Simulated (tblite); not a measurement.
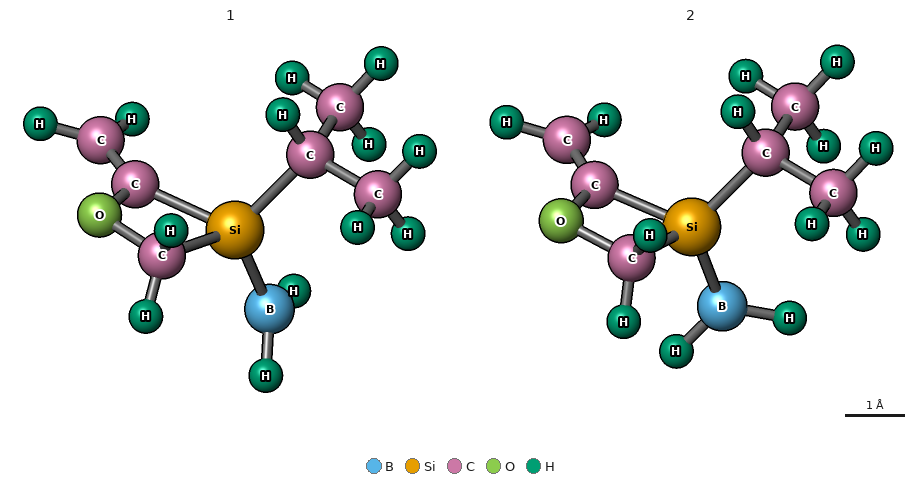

Two geometries of C₆H₁₃BOSi, drawn at one scale. One is the start of a relaxation, the other its converged end. The picture is a ball-and-stick view, seen from a free direction.

Method: GFN2-xTB geometry optimisation, gas phase in tblite 0.8.0. 

Which one is relaxed?

Structure 1 is the relaxed one. Over 116 geometry steps the energy falls by 111.8 kJ/mol. The largest move after the best rigid fit is that of an H atom, 1.19 Å. Largest moves by element: H 1.19 Å, C 0.20 Å, O 0.18 Å, B 0.14 Å, Si 0.09 Å. Some distances before and after: C–Si 1.727 → 1.949 Å, C–O 1.451 → 1.373 Å, C–Si 1.853 → 1.920 Å, C–Si 1.876 → 1.928 Å. Among the angles between lasting bonds that change: O–C–C 134.2° → 124.9°, C–O–C 95.2° → 102.6°, Si–C–H 111.9° → 118.6°. Groups turn about B–Si by about 70°.

Time and hardware: the GFN2-xTB geometry optimisation behind this (22 atoms in its input) took 5.1 s (wall time) on one thread of Intel Xeon at 2.5 GHz, with a peak memory of 0.18 GiB. The host was shared with other jobs, which can slow a run.
